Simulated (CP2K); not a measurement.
# CH5ClOSn (SMILES O[CH2][SnH2][Cl]): AM1

What is the vertical singlet–triplet gap of CH5ClOSn at AM1? 

The calculation is run with CP2K 2026.2.

1 further run of the same task is left out (it didn't finish).

### 1 The molecule

CH5ClOSn has 9 atoms, charge 0, and is taken as a singlet. SMILES: `O[CH2][SnH2][Cl]`. Geometry: a GFN2-xTB relaxation, a rough one for these elements and not checked as a minimum. This is one conformer, not always the lowest.

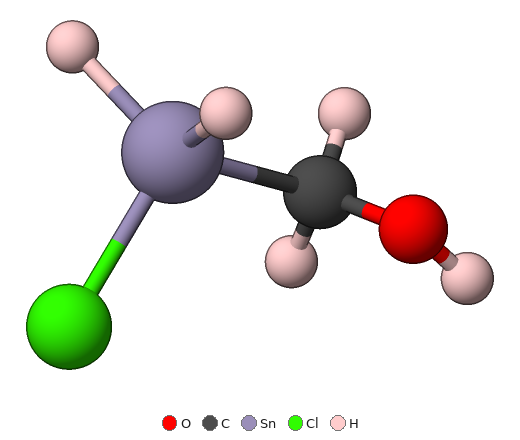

The structure, seen from a chosen angle (oxygen red, carbon dark grey, tin purple, chlorine green, hydrogen pink).

### 2 Energy and forces at AM1

The input, mol.inp:

```
&FORCE_EVAL
  METHOD Quickstep
  &DFT
    CHARGE 0
    MULTIPLICITY 1
    # Quickstep
    &QS
      METHOD AM1
      EPS_DEFAULT 1.0E-10
      &SE
        &COULOMB
          CUTOFF [angstrom] 50
          RC_RANGE [angstrom] 0
        &END COULOMB
        &EXCHANGE
          CUTOFF [angstrom] 50
          RC_RANGE [angstrom] 0
        &END EXCHANGE
      &END SE
    &END QS
    &POISSON
      PERIODIC NONE
      POISSON_SOLVER ANALYTIC
    &END POISSON
    # SCF settings
    &SCF
      SCF_GUESS ATOMIC
      EPS_SCF 1.0E-06
      MAX_SCF 100
      &DIAGONALIZATION
        ALGORITHM STANDARD
      &END DIAGONALIZATION
      &MIXING
        METHOD DIRECT_P_MIXING
        ALPHA 0.4
      &END MIXING
    &END SCF
    # extra output
    &PRINT
      &MOMENTS
        PERIODIC F
        REFERENCE COM
        MAX_MOMENT 1
      &END MOMENTS
      &MO ON
        ENERGIES T
        OCCUPATION_NUMBERS T
        NDIGITS 6
        &EACH
          QS_SCF 0
        &END EACH
        ADD_LAST NUMERIC
      &END MO
      &HIRSHFELD OFF
      &END HIRSHFELD
    &END PRINT
  &END DFT
  &SUBSYS
    &CELL
      ABC [angstrom] 11.2 11.7 12.5
      PERIODIC NONE
    &END CELL
    &COORD
      UNIT bohr
      O      1.2407753     1.4637063    -2.6694838
      C      0.0513439     1.8210157    -0.3295682
      Sn     0.0017574    -1.9762000     1.4185607
      Cl    -3.6855329    -3.8790975     0.1130623
      H      0.7377869     2.7703952    -3.8267332
      H      1.0926774     3.1585071     0.8455580
      H     -1.8915214     2.4803411    -0.5300304
      H      2.4265406    -3.7625770     0.3153008
      H      0.0261727    -2.0761098     4.6633716
    &END COORD
    &TOPOLOGY
      &CENTER_COORDINATES
      &END CENTER_COORDINATES
    &END TOPOLOGY
  &END SUBSYS
  &PRINT
    &FORCES ON
    &END FORCES
  &END PRINT
&END FORCE_EVAL

&GLOBAL
  PROJECT_NAME mol
  RUN_TYPE ENERGY_FORCE
  PRINT_LEVEL MEDIUM
&END GLOBAL
```

Started as:

```console
$ OMP_NUM_THREADS=1 cp2k.psmp -i mol.inp > mol.out 2>&1
```

What it wrote, cut to the lines that bear on the results:

```text
CP2K| version string:                                       CP2K version 2026.2
[...]
 GLOBAL| Method name                                                        CP2K
[...]
 GLOBAL| Run type                                                   ENERGY_FORCE
[...]
                             - Atoms:                                          9
[...]
                             - Spherical basis functions:                     21
[...]
 Number of electrons:                                                         26
[...]
     1 P_Mix/Diag. 0.40E+00    0.0     0.77640393       -30.8402576339 -3.08E+01
[...]
    17 DIIS/Diag.  0.18E-06    0.0     0.00000035       -35.8180709321 -3.94E-12
  *** SCF run converged in    17 steps ***
  Core-core repulsion energy [eV]:                           1423.75275868444760
  Core Hamiltonian energy [eV]:                             -1577.41359472007275
  Two-electron integral energy [eV]:                        -1641.99688219628297
  Electronic energy [eV]:                                   -2398.41203581821401
  Total energy [eV]:                                         -974.65927713376652
  Atomic reference energy [eV]:                               972.46264292678904
  Heat of formation [kcal/mol]:                               -50.65559221262355
[...]
 SE_DIPOLE| Moment [Debye]         -1.16630261      -2.36083157      -1.15299953
 SE_DIPOLE| Derivative [a.u.]       0.00000000       0.00000000       0.00000000
 ENERGY| Total FORCE_EVAL ( QS ) energy [hartree]            -35.818070932064778
 FORCES| Atomic forces [hartree/bohr]
 FORCES|   Atom     x               y               z               |f|
 FORCES|      1  6.82227894E-03 -7.30050592E-03 -1.51317541E-03   1.01059674E-02
 FORCES|      2  6.13783918E-05 -2.37429980E-02 -1.20672022E-04   2.37433840E-02
 FORCES|      3  1.92652766E-02  5.27171594E-04  9.83913546E-03   2.16387934E-02
 FORCES|      4 -2.68529542E-03 -4.12379708E-04 -4.13087317E-04   2.74800103E-03
 FORCES|      5 -2.81086339E-03  5.48495847E-03  8.67388207E-04   6.22399267E-03
 FORCES|      6  1.07696720E-02  7.95436515E-03  9.74486070E-03   1.65595915E-02
 FORCES|      7 -1.62852473E-02  3.07644878E-03 -1.44591710E-03   1.66362403E-02
 FORCES|      8 -1.36667598E-02  1.00872166E-02  5.36847756E-03   1.78143990E-02
 FORCES|      9 -1.47044008E-03  4.32572307E-03 -2.23270101E-02   2.27896787E-02
 FORCES| Sum    -4.16333634E-16 -2.35922393E-16 -1.41900380E-15
 FORCES| Total atomic force                                       1.49751957E-15
[...]
```

Run time: 0.84 s. Hardware: 1 thread of Intel Xeon 6975P-C (Granite Rapids), shared host; peak memory 0.18 GiB.

### 3 The triplet at the same level

mol.inp: that of step 2 with these lines changed.

```diff
@@ -1,7 +1,13 @@
+&GLOBAL
+  PROJECT_NAME mol
+  RUN_TYPE ENERGY_FORCE
+  PRINT_LEVEL MEDIUM
+&END GLOBAL
+
 &FORCE_EVAL
-  METHOD Quickstep
+  METHOD QS
   &DFT
     CHARGE 0
-    MULTIPLICITY 1
-    # Quickstep
+    MULTIPLICITY 3
+    UKS T
     &QS
@@ -24,3 +30,2 @@
     &END POISSON
-    # SCF settings
     &SCF
@@ -28,3 +33,4 @@
       EPS_SCF 1.0E-06
-      MAX_SCF 100
+      MAX_SCF 80
+      ADDED_MOS 8
       &DIAGONALIZATION
@@ -37,3 +43,2 @@
     &END SCF
-    # extra output
     &PRINT
@@ -84,7 +89 @@
 &END FORCE_EVAL
-
-&GLOBAL
-  PROJECT_NAME mol
-  RUN_TYPE ENERGY_FORCE
-  PRINT_LEVEL MEDIUM
-&END GLOBAL
```

Started as:

```console
$ OMP_NUM_THREADS=1 cp2k.psmp mol.inp > mol.out
```

What it wrote, cut to the lines that bear on the results:

```text
CP2K| version string:                                       CP2K version 2026.2
[...]
 GLOBAL| Method name                                                        CP2K
[...]
 GLOBAL| Run type                                                   ENERGY_FORCE
[...]
                             - Atoms:                                          9
[...]
                             - Spherical basis functions:                     21
[...]
 Number of electrons:                                                         14
[...]
     1 P_Mix/Diag. 0.40E+00    0.0     0.45662738       -30.8402576339 -3.08E+01
[...]
    27 DIIS/Diag.  0.41E-06    0.0     0.00000070       -35.7300354453 -3.13E-12
  *** SCF run converged in    27 steps ***
  Core-core repulsion energy [eV]:                           1423.75275868444760
  Core Hamiltonian energy [eV]:                             -1574.34216215407378
  Two-electron integral energy [eV]:                        -1643.34861248302468
  Electronic energy [eV]:                                   -2396.01646839558589
  Total energy [eV]:                                         -972.26370971113852
  Atomic reference energy [eV]:                               972.46264292678904
  Heat of formation [kcal/mol]:                                 4.58750929833032
[...]
 ENERGY| Total FORCE_EVAL ( QS ) energy [hartree]            -35.730035445328554
 FORCES| Atomic forces [hartree/bohr]
 FORCES|   Atom     x               y               z               |f|
 FORCES|      1  2.15404021E-03 -5.09597271E-03  4.30200348E-02   4.33743267E-02
 FORCES|      2  1.49294040E-02  6.96905713E-02 -8.31004243E-02   1.09477593E-01
 FORCES|      3  1.22693299E-02 -5.19269911E-02  3.53130549E-02   6.39840660E-02
 FORCES|      4 -4.61754537E-03 -2.21589778E-03 -1.79038307E-03   5.42562437E-03
 FORCES|      5 -1.28534774E-02  9.08896990E-06 -6.64834954E-03   1.44710924E-02
 FORCES|      6  2.00509443E-02 -1.08453272E-02  2.33845227E-02   3.26572716E-02
 FORCES|      7 -2.18144377E-02 -1.11695668E-02  2.34632799E-03   2.46197922E-02
 FORCES|      8 -1.05536061E-02  8.96001656E-03  4.56825496E-03   1.45783899E-02
 FORCES|      9  4.35348080E-04  2.59407875E-03 -1.70930384E-02   1.72942399E-02
 FORCES| Sum    -1.66533454E-16  4.16333634E-17 -1.38777878E-15
 FORCES| Total atomic force                                       1.39835499E-15
[...]
```

Wall time 0.88 s (1 thread of Intel Xeon 6975P-C (Granite Rapids), shared host); peak memory 0.19 GiB.

### 4 Results

At AM1:

| quantity | value |
| --- | --- |
| singlet: total energy | -35.81807 Eh |
| singlet: dipole moment | 2.87 D |
| singlet: HOMO energy | -10.44 eV |
| singlet: heat of formation at this unrelaxed shape | -50.7 kcal/mol |
| singlet: largest force on an atom | 1.221 eV/Å |
| triplet: total energy | -35.73004 Eh |
| triplet: dipole moment | 5.70 D |
| triplet: HOMO energy (highest over α and β) | -8.13 eV |
| triplet: LUMO energy (lowest over α and β) | -3.25 eV |
| triplet: heat of formation at this unrelaxed shape | 4.6 kcal/mol |
| triplet: largest force on an atom | 5.630 eV/Å |
| vertical energy of the triplet above the singlet | 2.396 eV |

At this shape the triplet lies 2.40 eV (231 kJ/mol) above the singlet. The largest force (singlet) is 1.22 eV/Å: the shape isn't a stationary point for this species at this level.
